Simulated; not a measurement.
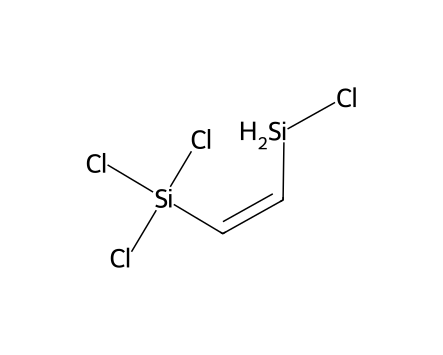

The picture comes from a calculation with the program.

Skeletal drawing of a molecule.

Transcribe the drawing into SMILES.

Cl[SiH2]/C=C\[Si](Cl)(Cl)Cl

Give the formula, hydrogens included.

C2H4Cl4Si2.

An optimisation with PBE-D4/def2-SVP gave a structure of which point group?

C1. Other conformers may differ.

Run time: the run behind this (12 atoms in its input) took 8.5 s on one NVIDIA H100 GPU, with 2 threads (processor not recorded). The GPU was shared, and the program was a development build.
